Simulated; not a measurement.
# IrC3: one candidate of a structure search

The task: take a trial cell of IrC3 to zero force and stress.

Program: an electronic-structure code. Level of theory: DFT PBE, scalar-relativistic, plane waves, PAW. These are calculated values, not measurements.

### 1 The system as given

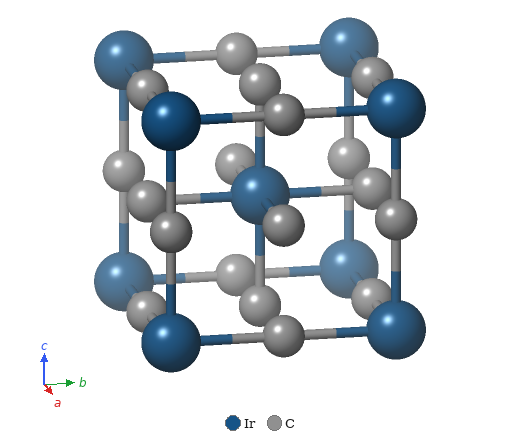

The starting structure, seen slightly off an axis (iridium blue, carbon grey). Atoms on the faces are drawn again on the opposite ones. The cell drawn here is the conventional one.

Structure file:

```cif
data_structure
_symmetry_space_group_name_H-M 'P 1'
_symmetry_Int_Tables_number 1
_cell_length_a 3.9128
_cell_length_b 3.9128
_cell_length_c 3.9128
_cell_angle_alpha 109.471
_cell_angle_beta 109.471
_cell_angle_gamma 109.471
_cell_volume 46.11
loop_
_atom_site_label
_atom_site_type_symbol
_atom_site_fract_x
_atom_site_fract_y
_atom_site_fract_z
_atom_site_occupancy
Ir1 Ir 0.00000 0.00000 0.00000 1
C1 C 0.00000 0.50000 0.50000 1
C2 C 0.50000 0.00000 0.50000 1
C3 C 0.50000 0.50000 0.00000 1
```

A structure generator made this guess: random cell by space group and Wyckoff sites (Im-3m, No. 229). The dimensions are guesses.

### 2 The guess as it stands, on a coarse mesh

input.yaml reads:

```yaml
crystal:
  lattice:
    - [-2.25902888, 2.25902888, 2.25902888]
    - [2.25902888, -2.25902888, 2.25902888]
    - [2.25902888, 2.25902888, -2.25902888]
  atoms:
    - { symbol: Ir, position: [0.0, 0.0, 0.0] }
    - { symbol: C, position: [0.0, 0.5, 0.5] }
    - { symbol: C, position: [0.5, 0.0, 0.5] }
    - { symbol: C, position: [0.5, 0.5, 0.0] }
basis:
  ecutwfc: 420
kpoints:
  mp_grid: { grid: [6, 6, 6] }
hamiltonian:
  xc: pbe
scf:
  occupations: { method: gaussian, width: 0.1 }
  lower_state_search: "off"
output:
  forces: true
  stress: true
  eigenvalues: true
```

Started as:

```
> dft run input.yaml --threads 1 --pin off --max-ram 2048MiB --backend cpu --events-out ev --progress --plain --runs-dir out
```

Output (excerpt; [...] marks lines left out):

```text
[...]
SCF converged after 6 iterations
Free energy (F): -12677.265104 eV
[...]
E sigma→0 (E₀):  -12677.260233 eV
Entropy (-TS):   -0.009742 eV (-2.435 meV/atom)
Fermi energy:    11.020594 eV
[...]
--- Forces (eV/Å), atoms counted from 1 ---
  atom   1  Ir    -0.00000000    -0.00000000     0.00000000
  atom   2  C     -0.00000000    -0.00000000    -0.00000000
  atom   3  C      0.00000000    -0.00000000    -0.00000000
  atom   4  C      0.00000000     0.00000000     0.00000000
[...]
--- Stress (GPa, compression-positive) ---
      -42.235808       0.000000       0.000000
        0.000000     -42.235808      -0.000000
        0.000000       0.000000     -42.235808
  P = ⅓ Tr σ = -42.2358 GPa (-422.358 kbar)
--- Band table (eV; the first three rows and the last of 16) ---
  k-point 0: bands = ["-81.3146", "-38.1204", "-38.1204", "-38.1204", "-2.7946", "3.5056", "3.5056", "8.0728", "8.0728", "8.0728", "8.5456", "8.5456", "8.5456", "10.3333", "10.3333", "10.3333", "11.7964", "11.7964", "16.6724"]
[...]
```

Run time: 0.64 s. Hardware: 1 thread of Intel Xeon 6975P-C (Granite Rapids), shared host; peak memory 0.34 GiB.

The probe gives pressure -42.2 GPa, largest force 0.00 eV/Å, gap on this mesh none (metal). A cheap, loose relaxation comes first.

(Part 1 of 3 ends here.)
